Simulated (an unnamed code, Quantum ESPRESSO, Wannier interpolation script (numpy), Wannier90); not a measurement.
# free-standing triangular Fe monolayer, spacing 2.394 A: anomalous Hall and Nernst conductivities from Wannier functions

How large a transverse current does the Berry curvature of free-standing triangular Fe monolayer, spacing 2.394 A drive, and how does it follow the filling?

Program: the unnamed code. Level of theory: PBE, plane waves, spinors with spin–orbit coupling; Wannier interpolation. Results are calculated unless marked as measured.

## 1. The structure

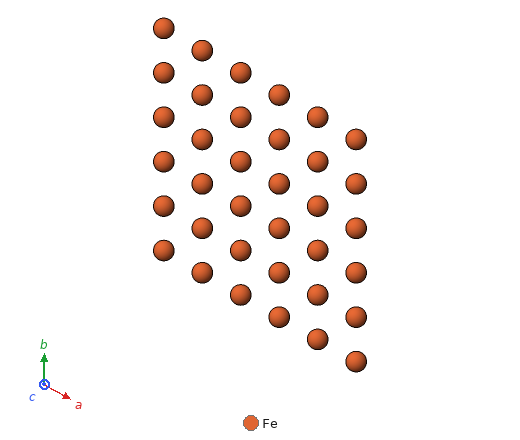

Start, viewed from above; iron orange. 5×5×1 cells are drawn. Some periodic images of atoms are drawn too.

The cell holds 1 atom: 1 Fe. Cell: a = 2.394 Å, b = 2.394 Å, c = 14.000 Å, α = 90.0°, β = 90.0°, γ = 120.0°. model lattice. Vacuum lies along c.

 

## 2. The state with spin–orbit coupling

Anomalous and spin Hall currents need spin–orbit coupling here, so the states are spinors from the start. The run fixes the density and the energy scale for the windows of the Wannier step. With the coupling on, the direction of the moments lowers the symmetry and decides which components may be finite. A path through the zone is solved too, as a test for the model.

Starting order: parallel moments, majority spin along (0.00, 0.00, 1.00).

The input, input.yaml:

```yaml
crystal:
  lattice:
    - [2.394, 0.0, 0.0]
    - [-1.197, 2.073265, 0.0]
    - [0.0, 0.0, 14.0]
  atoms:
    - { symbol: Fe, position: [0.0, 0.0, 0.5], spin: 2.8, spin_axis: [0.0, 0.0, 1.0] }
kpoints:
  mp_grid: { grid: [10, 10, 1] }
  band_path:
    path:
      - [0.0, 0.0, 0.0]
      - [0.4999999834, 2.21e-08, 0.0]
      - [0.3333333223, 0.3333333665, 0.0]
      - [0.0, 0.0, 0.0]
    npoints: 15
scf:
  occupations: { method: fermi_dirac, width: 0.05 }
  n_extra_bands: 12
  max_iter: 120
hamiltonian:
  xc: pbe
  pseudopotentials: { kind: nc_fr }
magnetization:
  noncollinear: true
  spin_orbit: true
basis:
  ecutwfc: 980.0
output:
  write_bands: true
  eigenvalues: true
checkpoint:
  write: ck
```

Launch:

```console
$ dft run input.yaml --threads 2 --pin off --max-ram 6144MiB --backend cpu --events-out ev --progress --plain --runs-dir out
```

Numbers of over 12 decimals in the logs are rounded to 6 here.

Output:

```text
Warning: basis.ecutwfc = 980 eV is below the records' recommended 1224.512381 eV, and the density's cutoff is lower with it unless basis.ecutrho_ratio is high enough to keep the records' density cutoff: compare with a run at a higher cutoff
scf.n_extra_bands = 12 over 16 filled bands (N_el = 16.0): the run solves 28 bands
Engine: dft, aarch64-unknown-linux-gnu
Pseudopotentials: kind: nc_fr
Pseudopotential: Fe, nc_fr, valence charge 16, recommended cutoff 1224.512381 eV (normal), Fe.nc_fr.paw (PseudoDojo's, or run here from an input of PseudoDojo's: the run reads no file of this project's for it)
Functional definition: PBE
  parameter kappa = 0.804
  parameter beta = 0.066725
  exchange = pbe_x(kappa = kappa, mu = beta*pi^2/3)
  correlation = pbe_c(beta = beta)
Crystal: 1 atoms, lattice volume = 69.488 Å³
Basis set: ecut = 980 eV, 4775 PW (Γ)
Bands: 28, of which v1, the nominal top of the filled ones, is band 16 counted from 1 (15 counted from 0)
Symmetry: 12 space group operations + 12 with time reversal
Magnetic group: BNS 191.240 (UNI 1470), of the structure as read, at distance tolerance 4.1e-5 Å
k-points: 14 of 100 (time reversal used)
Projection manifold: j_resolved (fully-relativistic pseudo-atomic orbitals)
Non-local potential: Fe, projectors of the file, l = 0: 2, l = 1: 4, l = 2: 4
Initial density: superposition of atomic densities (neutral atoms: chi_scale 0, normalization atom)
Starting moments: Σ|m| = 2.8 μB on 1 of 1 site
Initial wavefunctions: pseudopotential atomic-orbital guess
Functional: x = pbe(κ = 0.804, μ = 0.219515), c = pbe(β = 0.066725)
SCF iter   1: F=—  HF=-3408.857303 eV  |F-HF|=—  |Δ(HF+E_count)|=         —  Δρ=7.85e-2  dr2=2.06e0  dr2_m=9.82e-1  ethr=3.10e-3  |M|=2.74e0 ∫|m|=2.74e0 μB  |m|>n=1.4e-1 m-floor=1.4e-1 τ_xc=0.0e0 mc-row=1.4e-1  β_m=1.00  ⟨swp⟩=9.2  Hψ=2756  notcnv=0  defer=20
preconditioner: auto → none  [metal: Δε(μ)=0.052 eV  Ē_g=9.817 eV  σ=0.050 eV  W_gap=0.24  n_scr=8 (ndim 8)  ℏωp=12.6 eV  f_vac=0.682  D(μ)=1.28/eV (n_scr^D=8)  sad-step TF]
SCF iter   2: F=—  HF=-3408.872023 eV  |F-HF|=—  |Δ(HF+E_count)|=   1.47e-2  Δρ=2.63e-2  dr2=1.01e0  dr2_m=1.55e-2  ethr=3.10e-3  |M|=2.69e0 ∫|m|=2.73e0 μB  |m|>n=6.8e-2 m-floor=6.8e-2 τ_xc=1.8e-3 mc-row=6.8e-2 uncertified=5696  β_m=1.00  ⟨swp⟩=2.4  Hψ=759  notcnv=0  defer=62
SCF iter   3: F=—  HF=-3408.578913 eV  |F-HF|=—  |Δ(HF+E_count)|=   2.93e-1  Δρ=1.35e-2  dr2=1.40e-1  dr2_m=5.48e-3  ethr=3.10e-3  |M|=2.58e0 ∫|m|=2.65e0 μB  |m|>n=2.2e-2 m-floor=2.2e-2 τ_xc=4.0e-3 mc-row=2.2e-2 uncertified=7352  β_m=0.30  ⟨swp⟩=2.9  Hψ=580  notcnv=0  defer=62
SCF iter   4: F=—  HF=-3408.531371 eV  |F-HF|=—  |Δ(HF+E_count)|=   4.75e-2  Δρ=4.41e-3  dr2=8.53e-3  dr2_m=2.00e-3  ethr=8.77e-4  |M|=2.59e0 ∫|m|=2.66e0 μB  |m|>n=6.6e-2 m-floor=1.2e-1 τ_xc=5.3e-3 mc-row=1.2e-1 uncertified=7476  β_m=1.00  ⟨swp⟩=2.7  Hψ=741  notcnv=0  defer=71
SCF iter   5: F=—  HF=-3408.532443 eV  |F-HF|=—  |Δ(HF+E_count)|=   1.07e-3  Δρ=2.09e-3  dr2=1.95e-3  dr2_m=5.82e-4  ethr=5.33e-5  |M|=2.59e0 ∫|m|=2.68e0 μB  |m|>n=3.9e-3 m-floor=4.0e-3 τ_xc=6.3e-3 mc-row=4.0e-3 uncertified=4678  β_m=1.00  ⟨swp⟩=2.2  Hψ=546  notcnv=0  defer=71
SCF iter   6: F=—  HF=-3408.532647 eV  |F-HF|=—  |Δ(HF+E_count)|=   2.04e-4  Δρ=1.46e-3  dr2=9.27e-4  dr2_m=3.54e-4  ethr=1.22e-5  |M|=2.60e0 ∫|m|=2.69e0 μB  |m|>n=4.4e-3 m-floor=4.4e-3 τ_xc=7.6e-3 mc-row=4.4e-3 uncertified=4914  β_m=1.00  ⟨swp⟩=2.1  Hψ=520  notcnv=0  defer=71
SCF iter   7: F=—  HF=-3408.532645 eV  |F-HF|=—  |Δ(HF+E_count)|=   1.47e-6  Δρ=6.90e-4  dr2=2.14e-4  dr2_m=1.07e-4  ethr=5.79e-6  |M|=2.60e0 ∫|m|=2.69e0 μB  |m|>n=0.0e0 m-floor=0.0e0 τ_xc=8.8e-3 mc-row=0.0e0 uncertified=16066  β_m=1.00  ⟨swp⟩=2.0  Hψ=404  notcnv=0  defer=71
SCF iter   8: F=—  HF=-3408.532646 eV  |F-HF|=—  |Δ(HF+E_count)|=   1.03e-6  Δρ=4.93e-4  dr2=6.46e-6  dr2_m=6.07e-5  ethr=1.34e-6  |M|=2.61e0 ∫|m|=2.70e0 μB  |m|>n=0.0e0 m-floor=0.0e0 τ_xc=1.1e-2 mc-row=0.0e0 uncertified=1694  β_m=0.30  ⟨swp⟩=2.1  Hψ=392  notcnv=0  defer=71
Mixer restart at iter 8: flushing history
spin-set hold released at iteration 8 (site moments contracting): the magnetisation degrees of freedom join the quasi-Newton model from the next iteration; the mixer history was flushed
SCF iter   9: F=—  HF=-3408.532794 eV  |F-HF|=—  |Δ(HF+E_count)|=   1.48e-4  Δρ=4.75e-4  dr2=3.44e-6  dr2_m=5.25e-5  ethr=4.04e-8  |M|=2.61e0 ∫|m|=2.70e0 μB  |m|>n=0.0e0 m-floor=0.0e0 τ_xc=1.1e-2 mc-row=0.0e0 uncertified=1458  β_m=0.65  ⟨swp⟩=2.6  Hψ=626  notcnv=0  defer=71
SCF iter  10: F=—  HF=-3408.532812 eV  |F-HF|=—  |Δ(HF+E_count)|=   1.78e-5  Δρ=3.07e-4  dr2=1.56e-5  dr2_m=2.31e-5  ethr=2.15e-8  |M|=2.61e0 ∫|m|=2.70e0 μB  |m|>n=0.0e0 m-floor=0.0e0 τ_xc=1.3e-2 mc-row=0.0e0 uncertified=1138  β_m=0.47  ⟨swp⟩=2.9  Hψ=584  notcnv=0  defer=71
SCF iter  11: F=—  HF=-3408.532824 eV  |F-HF|=—  |Δ(HF+E_count)|=   1.20e-5  Δρ=1.92e-4  dr2=3.93e-7  dr2_m=7.07e-6  ethr=2.15e-8  |M|=2.61e0 ∫|m|=2.70e0 μB  |m|>n=0.0e0 m-floor=0.0e0 τ_xc=1.4e-2 mc-row=0.0e0 uncertified=1072  β_m=0.72  ⟨swp⟩=2.7  Hψ=561  notcnv=0  defer=71
SCF iter  12: F=—  HF=-3408.532828 eV  |F-HF|=—  |Δ(HF+E_count)|=   4.15e-6  Δρ=2.31e-5  dr2=1.99e-8  dr2_m=2.24e-7  ethr=6.25e-10  |M|=2.61e0 ∫|m|=2.71e0 μB  |m|>n=0.0e0 m-floor=0.0e0 τ_xc=1.6e-2 mc-row=0.0e0 uncertified=1152  β_m=0.86  ⟨swp⟩=14.7  Hψ=2607  notcnv=0
SCF iter  13: F=—  HF=-3408.532828 eV  |F-HF|=—  |Δ(HF+E_count)|=   1.61e-7  Δρ=1.80e-5  dr2=5.77e-8  dr2_m=7.47e-8  ethr=1.25e-10  |M|=2.61e0 ∫|m|=2.71e0 μB  |m|>n=0.0e0 m-floor=0.0e0 τ_xc=1.6e-2 mc-row=0.0e0 uncertified=1082  β_m=0.93  ⟨swp⟩=5.9  Hψ=1340  notcnv=0
SCF iter  14: F=-3408.532828 eV  HF=-3408.532828 eV  |F-HF|=2.40e-9  |Δ(HF+E_count)|=   2.17e-8  Δρ=1.97e-6  dr2=4.20e-9  dr2_m=1.12e-9  ethr=1.25e-10  |M|=2.61e0 ∫|m|=2.71e0 μB  |m|>n=0.0e0 m-floor=0.0e0 τ_xc=1.5e-2 mc-row=0.0e0 uncertified=1096  ⟨swp⟩=5.4  Hψ=1399  notcnv=0
SCF 1 converged in 14 iterations: F = -3408.532828 eV  dr2 = 4.20e-9
NSCF: frozen V_eff on 46 k-points
SCF converged after 14 iterations
Magnetization: |M| = 2.6118 μB,  M = (-0.0000, +0.0000, +2.6118) μB
Absolute magnetization: 2.7073 μB (∫|m|)
  site 0: m = (-0.0000, -0.0000, +2.5668) μB, |m| = 2.5668 μB  (R = 0.99 Å)
Free energy (F): -3408.532828 eV
Harris-Foulkes:  -3408.532828 eV  (|F-HF|=2.40e-9)
Internal energy: -3408.521692 eV  (E = F + TS)
E sigma→0 (E₀):  -3408.527260 eV
Entropy (-TS):   -0.011136 eV (-11.136 meV/atom)
Fermi energy:    -0.894539 eV
--- Per-component energies (eV) ---
  E_band       = -521.244842
  E_kinetic    = 1564.491103
  E_local      = -11592.080961  (includes V_loc(G=0)·N_el)
  E_nonlocal   = -187.523214
  E_hartree    = 5089.038465
  E_xc         = -482.776028
  E_vxc        = -484.202618  (∫ρ·V_xc dr)
  E_ewald      = 2200.328942
  E_smearing   = -0.011136  (= −TS)
  E_closure    = -0.000000  (closes the sum)
  Σ components = -3408.532828   (vs F -3408.532828, Δ=0.00e0)
--- Band table (eV; the first three rows and the last of 14) ---
  k-point 0: bands = [... 12 lower, -2.9879, -1.8342, -1.7568, -1.3322, -0.8905, -0.7284, -0.6265, -0.6172, ... 8 higher]
  k-point 1: bands = [... 12 lower, -2.8391, -2.4368, -1.8354, -1.1673, -0.8788, -0.8137, -0.4446, -0.0458, ... 8 higher]
  k-point 2: bands = [... 12 lower, -3.2300, -2.2859, -1.9448, -1.3236, -1.2492, -0.6482, 0.1774, 1.0306, ... 8 higher]
  k-point 13: bands = [... 12 lower, -2.6411, -1.9584, -1.3835, -1.3650, -0.6430, 0.8237, 5.2136, 6.2807, ... 8 higher]
```

Wall time 34 s (2 threads of Arm Neoverse V1, shared host); peak memory 0.6 GiB; 67 s of CPU time.

Reading the cycles: dr2 is the Hartree energy of the density residual (eV), the measure of convergence; HF is the Harris–Foulkes estimate of the energy, which meets the free energy F at convergence.

Read from the output:

```yaml
fermi_energy: -0.8945 eV
magnetization: 2.612 μB
```

Spin moment about the atom, smooth weight 0.5 Å wide by atom:

| atom | x (μB) | y (μB) | z (μB) | size |
| --- | --- | --- | --- | --- |
| Fe1 | 0.00 | 0.00 | 2.53 | 2.53 |

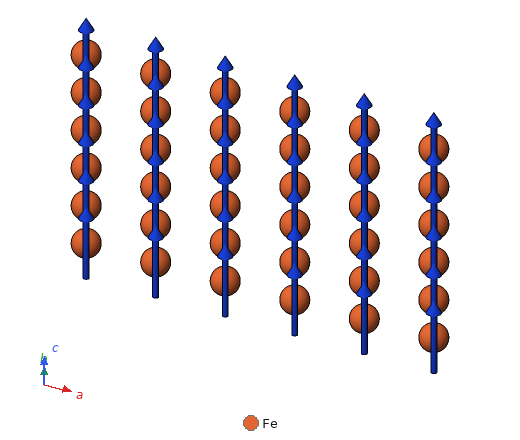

Spin moment about the atom, smooth weight 0.5 Å wide as arrows, the longest 2.53 μB. 5×5×1 cells are drawn. Some periodic images of atoms are drawn too.

The run ends ferromagnetic, in the typed pattern.

The cutoff lies under the one recommended for these potentials, to save time; total energies need not be converged at it.

## 3. Wannier functions

Hall sums need up to millions of k-points, far too many to solve directly. Wannier functions carry the Hamiltonian from a coarse mesh to any point. States in the frozen window are kept exactly on the mesh, and the wide outer window gives the s and p orbitals states to project on.

Trial orbitals: Fe 4s, Fe 4p and Fe 3d (18 spinor functions). The windows are counted from the Fermi energy of the run before: outer to 38.0 eV above it, frozen to 3.0 eV.

input.yaml, the sections that differ from step 2:

```yaml
kpoints:
  mp_grid: { grid: [10, 10, 1] }
checkpoint:
  read: ck
  post_process_only: true
output:
  wannier:
    kmesh: [7, 7, 1]
    projections:
      - { species: Fe, l: s, shell: 4 }
      - { species: Fe, l: p, shell: 4 }
      - { species: Fe, l: d, shell: 3 }
    seedname: w
    disentanglement: { window: [-7.21, 37.11], frozen_window: [-7.21, 2.11] }
# crystal, scf, hamiltonian, magnetization, basis: as in step 2
```

Output:

```text
[...]
Fe: the file doesn't list 4p, so it is added from the neutral free atom
[...]
Crystal: 1 atoms, lattice volume = 69.488 Å³
Basis set: ecut = 980 eV, 4775 PW (Γ)
Bands: 28, of which v1, the nominal top of the filled ones, is band 16 counted from 1 (15 counted from 0)
Symmetry: 12 space group operations + 12 with time reversal
[...]
k-points: 14 of 100 (time reversal used)
Projection manifold: j_resolved (fully-relativistic pseudo-atomic orbitals)
[...]
Stability of the state it starts from, as read at its close in the noncollinear treatment: not read negative (Ritz values of 1 − χ₀K, real part plus size of imaginary part, from 0.34 to 0.43, by its mixing steps under the symmetry group of the SCF that read it)
Starting moments: Σ|m| = 2.8 μB on 1 of 1 site; this step starts from the density that it was given
[...]
NSCF: frozen V_eff on 14 k-points
SCF 1: post-processed at a frozen density
[...]
the Wannier pass solved 11 of the 49 points of its mesh, and has the states at the others by symmetry: states obtained by the crystal's operations at points that were solved too leave a residual of 2.90e-13 eV (read by the count's bands and the next), within 1.11e-5 eV
[...]
post-processed at a frozen density (a non-self-consistent diagonalisation pass)
Frozen density: held to its close (this run's Kohn–Sham map moves it by 0.996 times the closing residual that it is held to, a close tighter than 2.5e-8 e/Å³ being held as that figure; up to 4 times is held)
Magnetization: |M| = 2.6118 μB,  M = (+0.0000, +0.0000, +2.6118) μB
Absolute magnetization: 2.7073 μB (∫|m|)
  site 0: m = (+0.0000, +0.0000, +2.5668) μB, |m| = 2.5668 μB  (R = 0.99 Å)
Free energy (F): -3408.532828 eV
[...]
Internal energy: -3408.521692 eV  (E = F + TS)
E sigma→0 (E₀):  -3408.527260 eV
Entropy (-TS):   -0.011136 eV (-11.136 meV/atom)
Fermi energy:    -0.894539 eV
[...]
--- Band table (eV; the first three rows and the last of 14) ---
  k-point 0: bands = [... 12 lower, -2.9879, -1.8342, -1.7568, -1.3322, -0.8905, -0.7284, -0.6265, -0.6172, ... 8 higher]
  k-point 1: bands = [... 12 lower, -2.8391, -2.4368, -1.8354, -1.1673, -0.8788, -0.8137, -0.4446, -0.0458, ... 8 higher]
  k-point 2: bands = [... 12 lower, -3.2300, -2.2859, -1.9448, -1.3236, -1.2492, -0.6482, 0.1774, 1.0306, ... 8 higher]
  k-point 13: bands = [... 12 lower, -2.6411, -1.9584, -1.3835, -1.3650, -0.6430, 0.8237, 5.2136, 6.2807, ... 8 higher]
```

It took 2.1 min on 2 threads; peak memory 1.2 GiB.

The run wrote the overlaps, projections and energies for the next step.

[end of part 1 of 2]

[Logs and program files are shortened in this print: banners, set-up blocks, solver, clock and traceback lines can be left out without a mark of their own.]

[Logs are printed without paths, hosts, clocks, repeated set-up lines and the standing remarks that a program may print on its own settings, such as how far it seeks lower states.]

[Hosts, paths, dates, database ids (printed as entryN), source tags and the programs' standing remarks are cut or masked in the printed files.]

[Where a cell is said to come from a database of computed structures, the database is the Materials Project.]

[Lattice constants of own cells that a recipe calls measured were typed without a cited source.]

[This study's Quantum ESPRESSO runs used version 7.5.]
